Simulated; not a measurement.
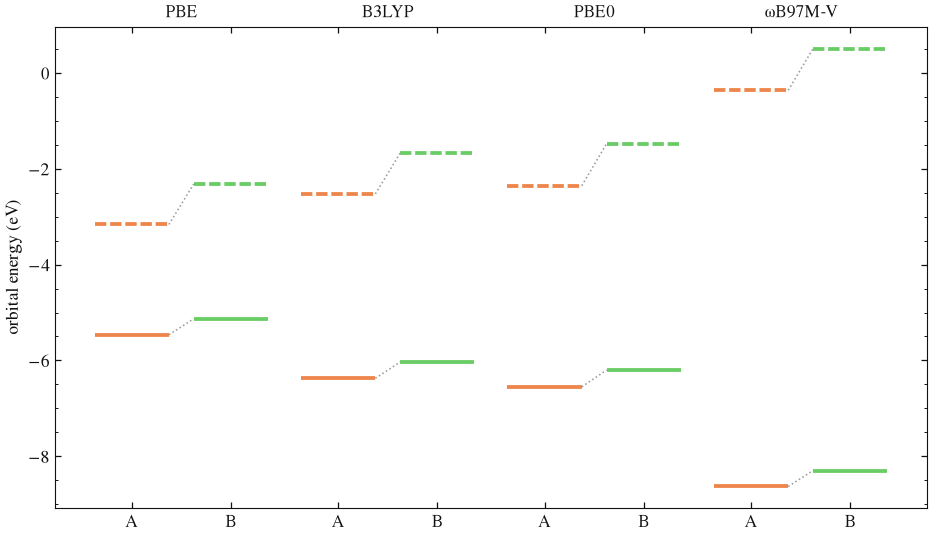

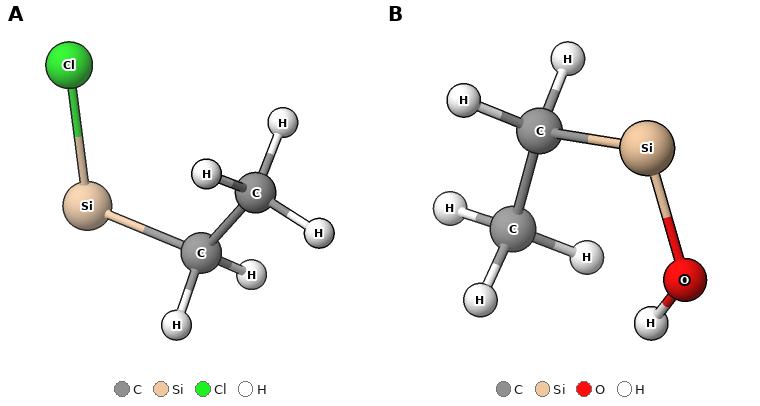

One change: A, C₂H₅ClSi (SMILES CC[Si]Cl), becomes B, C₂H₆OSi (SMILES CC[Si]O). Cl on Si is replaced by OH. HOMO (solid) and LUMO (dashed) computed in def2-TZVPP at PBE0-D4/def2-TZVP geometries, both minima by their frequencies, gas phase. Empty levels above zero depend strongly on the basis.

**What does the change do to HOMO and LUMO?**

PBE: the HOMO rises by 0.33 eV, the LUMO rises by 0.84 eV, and the separation goes from 2.30 to 2.81 eV. B3LYP: the HOMO rises by 0.34 eV, the LUMO rises by 0.85 eV, and the separation goes from 3.85 to 4.36 eV. PBE0: the HOMO rises by 0.35 eV, the LUMO rises by 0.88 eV, and the separation goes from 4.20 to 4.72 eV. ωB97M-V: the HOMO rises by 0.33 eV, the LUMO rises by 0.87 eV, and the separation goes from 8.27 to 8.80 eV.

**Do the functionals agree on the effect?**

They agree on the direction for both levels; the HOMO shift lies between 0.33 and 0.35 eV and the LUMO shift between 0.84 and 0.88 eV, while the separations themselves differ by up to 6.0 eV between functionals.

Note: one conformer of each flexible molecule.
